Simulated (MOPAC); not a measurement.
Frequency calculation of GaN2H4Br (part 1 of 2)

The run: frequency calculation of GaN2H4Br, SMILES [NH2][Ga]([NH2])[Br]. Method and program: PM6, closed shell (MOPAC 23.2.5).

The geometry was optimised with PM6.

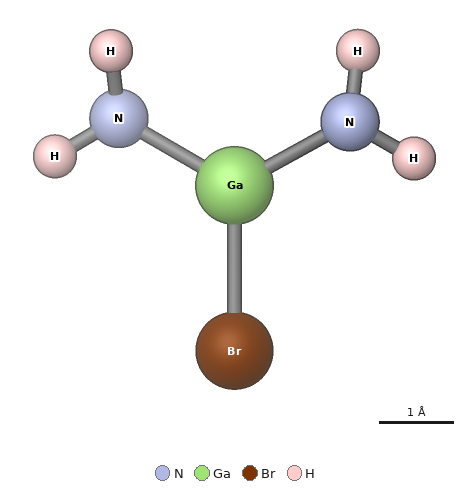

*The structure as given in the input (ball-and-stick view, seen on its broad side). Sticks mark near contacts.*

Bond lengths as drawn: Br–Ga 2.25 Å, Ga–N 1.84 Å and H–N 1.01 to 1.02 Å.

Results in brief

- outcome: converged
- heat of formation: −8.91 kcal/mol
- basis functions: 25
- zero-point energy: 0.046121 hartree
- wavenumbers, lowest and highest: 86 and 2811 cm⁻¹
- hardware: 1 thread of Arm Neoverse N1, 98 GiB of memory available, shared host
- peak memory: 0.071 GiB

MOPAC's energies along a path are heats of formation.

Input file (mol.mop)
```
PM6 FORCE THERMO(300,900,200) LET AUX(PRECISION=6) THREADS=1
PM6 frequencies

N     -1.058703 1     0.662001 1    -1.099611 1
Ga    -0.293497 1    -0.287053 1     0.274457 1
N      1.501009 1    -0.176260 1     0.651087 1
Br    -1.593997 1    -1.626093 1     1.534335 1
H     -0.605496 1     1.515949 1    -1.407749 1
H     -2.063850 1     0.802462 1    -1.078460 1
H      2.135373 1     0.089826 1    -0.094810 1
H      1.918699 1    -0.921810 1     1.198996 1
```

Run as:
```bash
mopac mol.mop
```

The program's output
```
MOPAC v23.2.5
PM6 CALCULATION RESULTS

 *  PM6        - The PM6 Hamiltonian to be used
 *  LET        - OVERRIDE SOME SAFETY CHECKS
 *  FORCE      - FORCE CALCULATION SPECIFIED
 *  THREADS=1  - MULTI-THREADING NOT USED
 *  AUX        - OUTPUT AUXILIARY INFORMATION
 *  THERMO     - THERMODYNAMIC QUANTITIES TO BE CALCULATED
PM6 FORCE THERMO(300,900,200) LET AUX(PRECISION=6) THREADS=1
 PM6 frequencies

   ATOM   CHEMICAL          X               Y               Z
  NUMBER   SYMBOL      (ANGSTROMS)     (ANGSTROMS)     (ANGSTROMS)

     1       N         -1.05870300  *   0.66200100  *  -1.09961100  *
     2      Ga         -0.29349700  *  -0.28705300  *   0.27445700  *
     3       N          1.50100900  *  -0.17626000  *   0.65108700  *
     4      Br         -1.59399700  *  -1.62609300  *   1.53433500  *
     5       H         -0.60549600  *   1.51594900  *  -1.40774900  *
     6       H         -2.06385000  *   0.80246200  *  -1.07846000  *
     7       H          2.13537300  *   0.08982600  *  -0.09481000  *
     8       H          1.91869900  *  -0.92181000  *   1.19899600  *

          CARTESIAN COORDINATES

    NO.       ATOM           X           Y           Z

     1         N         -1.0587      0.6620     -1.0996
     2        Ga         -0.2935     -0.2871      0.2745
     3         N          1.5010     -0.1763      0.6511
     4        Br         -1.5940     -1.6261      1.5343
     5         H         -0.6055      1.5159     -1.4077
     6         H         -2.0638      0.8025     -1.0785
     7         H          2.1354      0.0898     -0.0948
     8         H          1.9187     -0.9218      1.1990

           Empirical Formula: H4 N2 Ga Br  =     8 atoms

      MOLECULAR POINT GROUP   :   C2

      RHF CALCULATION, NO. OF DOUBLY OCCUPIED LEVELS = 12

          HEAT OF FORMATION =      -8.913484 KCALS/MOLE

          CARTESIAN COORDINATE DERIVATIVES

   NUMBER  ATOM         X            Y            Z

     1       N     -0.000312    -0.003284     0.001066
     2      Ga      0.001914    -0.000701     0.002713
     3       N      0.000543     0.003718     0.000548
     4      Br     -0.001493    -0.000833    -0.000535
     5       H     -0.001463    -0.000313     0.000437
     6       H      0.000281     0.001946    -0.002311
     7       H      0.000240     0.000395    -0.000688
     8       H      0.000288    -0.000927    -0.001230

 DIPOLE           X         Y         Z       TOTAL
 POINT-CHG.    -0.978     1.763    -0.000     2.016
 HYBRID         0.033    -0.060    -0.000     0.069
 SUM           -0.945     1.702    -0.000     1.947

          GRADIENT NORM =   0.00748

          MOLECULAR WEIGHT =  181.68

          ROTATIONAL CONSTANTS IN CM(-1)

          A =    0.18718734   B =    0.05433346   C =    0.04219126

           PRINCIPAL MOMENTS OF INERTIA IN UNITS OF 10**(-40)*GRAM-CM**2

          A =      149.5440   B =      515.2028   C =      663.4727

          ORIENTATION OF MOLECULE IN FORCE CALCULATION

    NO.       ATOM         X         Y         Z

     1          N      -2.2388    0.7244    0.0001
     2         Ga      -0.4019    0.7244    0.0001
     3          N       0.5702    2.2831    0.0001
     4         Br       0.6906   -1.2449   -0.0001
     5          H      -2.7217    1.5336    0.3765
     6          H      -2.7143   -0.1212    0.2990
     7          H       0.1390    3.1210   -0.3762
     8          H       1.5392    2.2391   -0.2992

    FIRST DERIVATIVES WILL BE USED IN THE CALCULATION OF SECOND DERIVATIVES

          ESTIMATED TIME TO COMPLETE CALCULATION =        0.19 SECONDS

    FOR POINT-GROUP C2   THERE ARE   2 UNIQUE SYMMETRY FUNCTIONS.

 STEP:   1 TIME =     0.01 SECS, INTEGRAL =      0.01 TIME LEFT: 172799.99
 STEP:   2 TIME =     0.01 SECS, INTEGRAL =      0.02 TIME LEFT: 172799.98
 STEP:   3 TIME =     0.01 SECS, INTEGRAL =      0.02 TIME LEFT: 172799.98
 STEP:   4 TIME =     0.01 SECS, INTEGRAL =      0.03 TIME LEFT: 172799.97
 STEP:   5 TIME =     0.00 SECS, INTEGRAL =      0.04 TIME LEFT: 172799.96
 STEP:   6 TIME =     0.01 SECS, INTEGRAL =      0.04 TIME LEFT: 172799.96
 STEP:   7                       INTEGRAL =      0.04 TIME LEFT: 172799.96
 STEP:   8                       INTEGRAL =      0.04 TIME LEFT: 172799.96
 STEP:   9                       INTEGRAL =      0.04 TIME LEFT: 172799.96
 STEP:  10 TIME =     0.01 SECS, INTEGRAL =      0.05 TIME LEFT: 172799.95
 STEP:  11 TIME =     0.00 SECS, INTEGRAL =      0.05 TIME LEFT: 172799.95
 STEP:  12 TIME =     0.01 SECS, INTEGRAL =      0.06 TIME LEFT: 172799.94
 STEP:  13 TIME =     0.01 SECS, INTEGRAL =      0.07 TIME LEFT: 172799.93
 STEP:  14 TIME =     0.00 SECS, INTEGRAL =      0.07 TIME LEFT: 172799.93
 STEP:  15 TIME =     0.01 SECS, INTEGRAL =      0.08 TIME LEFT: 172799.92
 STEP:  16 TIME =     0.01 SECS, INTEGRAL =      0.09 TIME LEFT: 172799.91
 STEP:  17 TIME =     0.00 SECS, INTEGRAL =      0.09 TIME LEFT: 172799.91
 STEP:  18 TIME =     0.01 SECS, INTEGRAL =      0.10 TIME LEFT: 172799.90
 STEP:  19                       INTEGRAL =      0.10 TIME LEFT: 172799.90
 STEP:  20                       INTEGRAL =      0.10 TIME LEFT: 172799.90
 STEP:  21                       INTEGRAL =      0.10 TIME LEFT: 172799.90
 STEP:  22                       INTEGRAL =      0.10 TIME LEFT: 172799.90
 STEP:  23                       INTEGRAL =      0.10 TIME LEFT: 172799.90
 STEP:  24                       INTEGRAL =      0.10 TIME LEFT: 172799.90

(To convert to Hartree/Bohr^2, multiply by (10^(-21) x N x a0^2)/(4.184 x 627.51) =  0.0642)

           FORCE MATRIX IN MILLIDYNES/ANGSTROM

                  N  1      Ga  2       N  3      Br  4       H  5       H  6
 ------------------------------------------------------------------------------
     N    1   9.144042
    Ga    2   3.225342   7.896203
     N    3   0.311804   3.225556   9.144042
    Br    4   0.140360   2.138419   0.140262   2.368494
     H    5   3.994755   0.562084   0.047434   0.064256   4.473632
     H    6   4.002069   0.573252   0.079478   0.023554   0.608455   4.474509
     H    7   0.047515   0.561982   3.994544   0.064625   0.012968   0.013118
     H    8   0.080001   0.573959   4.001582   0.023624   0.013054   0.031682

                  H  7       H  8
 ------------------------------
     H    7   4.473632
     H    8   0.608455   4.474509

          HEAT OF FORMATION =      -8.913484 KCALS/MOLE

          ZERO POINT ENERGY      28.942 KCAL/MOL

           NORMAL COORDINATE ANALYSIS (Total motion = 1 Angstrom)

   Root No.       1         2         3         4         5         6         7         8

                 1 B       2 B       1 A       2 A       3 B       3 A       4 B       4 A

                  86.5     142.8     148.9     284.3     292.4     322.2     509.7     580.7

           1   -0.0497    0.0015    0.0060    0.0106   -0.0060    0.0401   -0.0503    0.0700
           2    0.1105   -0.0026    0.1203   -0.0092    0.0127    0.0096   -0.0026    0.0033
           3   -0.0033   -0.1171   -0.0020   -0.0053   -0.0129    0.0069   -0.0361    0.0380
           4   -0.0459    0.0013    0.0097    0.0080    0.0023    0.0346    0.0143   -0.0072
           5   -0.0255    0.0007   -0.0175   -0.0144    0.0013   -0.0625    0.0079    0.0129
           6    0.0012    0.0807   -0.0000   -0.0000    0.0021   -0.0000    0.0030    0.0000
           7    0.0674   -0.0014   -0.1052    0.0022    0.0076   -0.0294   -0.0289   -0.0399
           8   -0.1007    0.0026    0.0586   -0.0139   -0.0118   -0.0290   -0.0413   -0.0577
           9   -0.0033   -0.1171    0.0020    0.0053   -0.0129   -0.0069   -0.0361   -0.0380
          10    0.0353   -0.0001    0.0123   -0.0074   -0.0006   -0.0335   -0.0011    0.0015
          11    0.0196   -0.0000   -0.0221    0.0133   -0.0003    0.0604   -0.0006   -0.0026
          12   -0.0008   -0.0212   -0.0000    0.0000    0.0025    0.0000   -0.0002   -0.0000
          13    0.0302   -0.0424    0.0844    0.0061   -0.0007    0.0716    0.0592   -0.0588
          14    0.1437    0.0144    0.1566    0.0955   -0.0952   -0.0518   -0.0197    0.0157
          15    0.0324   -0.2076    0.0231   -0.2392    0.2278    0.1777    0.1695   -0.1879
          16   -0.1084   -0.0292   -0.0741   -0.0088    0.0055    0.0008    0.0758   -0.0259
          17    0.1461    0.0143    0.1598    0.0751   -0.0693   -0.0351    0.0095   -0.0179
          18    0.0060   -0.1150   -0.0221    0.1976   -0.2204   -0.1862    0.2365   -0.2116
          19    0.1378   -0.0103   -0.1775   -0.0842   -0.0811    0.0060    0.0147    0.0178
          20   -0.0505   -0.0436    0.0113    0.0453    0.0498   -0.0882    0.0606    0.0582
          21    0.0323   -0.2076   -0.0231    0.2392    0.2278   -0.1777    0.1695    0.1879
          22    0.0665   -0.0033   -0.0964   -0.0591   -0.0559    0.0293    0.0482    0.0289
          23   -0.1693   -0.0323    0.1474    0.0473    0.0414   -0.0193    0.0593    0.0125
          24    0.0059   -0.1150    0.0221   -0.1976   -0.2204    0.1862    0.2365    0.2116

   Root No.       9        10        11        12        13        14        15        16

                 5 A       5 B       6 B       6 A       7 B       7 A       8 B       8 A

                 770.1     799.7     969.7    1011.4    1568.1    1568.3    2784.2    2785.6

           1    0.0763    0.0870    0.0031    0.0001   -0.0253    0.0251    0.0002    0.0003
           2    0.0024   -0.0026    0.0309   -0.0339   -0.0006   -0.0002   -0.0265    0.0267
           3   -0.0294   -0.0258    0.0015    0.0010    0.0092   -0.0089   -0.0013    0.0010
           4   -0.0090   -0.0326   -0.0048   -0.0036    0.0001   -0.0001   -0.0001   -0.0001
           5    0.0163   -0.0181   -0.0026    0.0065    0.0000    0.0002   -0.0001    0.0002
           6    0.0000    0.0033   -0.0004    0.0000    0.0010   -0.0000   -0.0000    0.0000
           7   -0.0424    0.0438    0.0279    0.0287   -0.0139   -0.0131   -0.0224   -0.0228
           8   -0.0635    0.0752   -0.0138   -0.0180   -0.0212   -0.0214    0.0142    0.0139
           9    0.0294   -0.0258    0.0014   -0.0010    0.0092    0.0089   -0.0013   -0.0010
          10    0.0001   -0.0004    0.0004   -0.0001   -0.0000    0.0001   -0.0000    0.0000
          11   -0.0002   -0.0002    0.0002    0.0001   -0.0000   -0.0001   -0.0000   -0.0000
          12   -0.0000    0.0001   -0.0001    0.0000   -0.0001    0.0000    0.0000   -0.0000
          13    0.1516    0.1753   -0.2075    0.2080    0.1749   -0.1748   -0.1209    0.1173
          14   -0.0086   -0.0042   -0.0844    0.0865    0.1400   -0.1392    0.1864   -0.1803
          15    0.1288    0.1300   -0.0461    0.0338   -0.0722    0.0714    0.0865   -0.0837
          16    0.1491    0.1324    0.2164   -0.2145    0.1757   -0.1819    0.1185   -0.1213
          17    0.0084    0.0037   -0.0875    0.0816   -0.1331    0.1324    0.1912   -0.1978
          18    0.1471    0.1097    0.0423   -0.0486   -0.0875    0.0796   -0.0681    0.0699
          19   -0.0730    0.0893   -0.1815   -0.1835    0.2114    0.2106    0.0941    0.0909
          20   -0.1331    0.1509   -0.1313   -0.1307    0.0743    0.0746   -0.2013   -0.1950
          21   -0.1288    0.1300   -0.0461   -0.0338   -0.0722   -0.0714    0.0865    0.0837
          22   -0.0860    0.0733    0.0404    0.0444   -0.0199   -0.0160    0.2249    0.2321
          23   -0.1221    0.1103    0.2299    0.2252    0.2195    0.2244   -0.0007   -0.0018
          24   -0.1471    0.1097    0.0423    0.0486   -0.0875   -0.0796   -0.0681   -0.0700

   Root No.      17        18

                 9 B       9 A

                2808.7    2811.4

           1   -0.0144    0.0147
           2   -0.0007   -0.0001
           3    0.0090   -0.0089
           4   -0.0005    0.0002
           5   -0.0003   -0.0003
           6    0.0002    0.0000
           7   -0.0082   -0.0077
           8   -0.0119   -0.0125
           9    0.0090    0.0089
          10    0.0000   -0.0000
          11    0.0000    0.0000
          12   -0.0000   -0.0000
          13    0.1110   -0.1147
          14   -0.1988    0.2050
          15   -0.0748    0.0763
          16    0.1112   -0.1067
          17    0.2084   -0.2031
          18   -0.0571    0.0540
          19   -0.1099   -0.1132
          20    0.1995    0.2058
          21   -0.0748   -0.0763
          22    0.2357    0.2288
          23   -0.0160   -0.0169
          24   -0.0572   -0.0540

           MASS-WEIGHTED COORDINATE ANALYSIS (NORMAL COORDINATES)

   Root No.       1         2         3         4         5         6         7         8

                 1 B       2 B       1 A       2 A       3 B       3 A       4 B       4 A

                  86.5     142.8     148.9     284.3     292.4     322.2     509.7     580.7

           1   -0.2022    0.0055    0.0286    0.0765   -0.0456    0.1551   -0.3345    0.4339
           2    0.4495   -0.0096    0.5747   -0.0668    0.0965    0.0371   -0.0175    0.0205
           3   -0.0132   -0.4395   -0.0094   -0.0381   -0.0984    0.0265   -0.2398    0.2353
           4   -0.4164    0.0111    0.1034    0.1289    0.0388    0.2989    0.2113   -0.0991
           5   -0.2310    0.0061   -0.1864   -0.2324    0.0215   -0.5388    0.1172    0.1787
           6    0.0105    0.6758   -0.0000   -0.0000    0.0359   -0.0000    0.0447    0.0000
           7    0.2743   -0.0053   -0.5027    0.0162    0.0578   -0.1136   -0.1919   -0.2471
           8   -0.4095    0.0099    0.2799   -0.1003   -0.0898   -0.1120   -0.2745   -0.3572
           9   -0.0133   -0.4395    0.0095    0.0381   -0.0984   -0.0265   -0.2398   -0.2353
          10    0.3434   -0.0008    0.1398   -0.1274   -0.0111   -0.3092   -0.0167    0.0215
          11    0.1905   -0.0004   -0.2520    0.2297   -0.0062    0.5573   -0.0092   -0.0388
          12   -0.0081   -0.1903   -0.0000    0.0000    0.0454    0.0000   -0.0036   -0.0000
          13    0.0329   -0.0427    0.1081    0.0119   -0.0014    0.0743    0.1055   -0.0977
          14    0.1568    0.0145    0.2007    0.1853   -0.1942   -0.0537   -0.0351    0.0261
          15    0.0353   -0.2090    0.0296   -0.4641    0.4648    0.1843    0.3022   -0.3122
          16   -0.1183   -0.0294   -0.0949   -0.0171    0.0112    0.0008    0.1352   -0.0430
          17    0.1594    0.0144    0.2048    0.1457   -0.1414   -0.0364    0.0170   -0.0297
          18    0.0065   -0.1158   -0.0283    0.3835   -0.4498   -0.1931    0.4215   -0.3516
          19    0.1504   -0.0103   -0.2275   -0.1635   -0.1655    0.0062    0.0261    0.0296
          20   -0.0551   -0.0439    0.0145    0.0879    0.1015   -0.0914    0.1081    0.0967
          21    0.0353   -0.2090   -0.0296    0.4641    0.4649   -0.1843    0.3022    0.3122
          22    0.0726   -0.0034   -0.1235   -0.1146   -0.1141    0.0304    0.0860    0.0480
          23   -0.1847   -0.0325    0.1889    0.0917    0.0844   -0.0200    0.1056    0.0207
          24    0.0065   -0.1158    0.0283   -0.3835   -0.4497    0.1931    0.4215    0.3516

   Root No.       9        10        11        12        13        14        15        16

                 5 A       5 B       6 B       6 A       7 B       7 A       8 B       8 A

                 770.1     799.7     969.7    1011.4    1568.1    1568.3    2784.2    2785.6
```

Run time: the MOPAC run behind this (8 atoms in its input) took 0.14 s on one thread of Arm Neoverse N1. The machine was shared with other jobs.
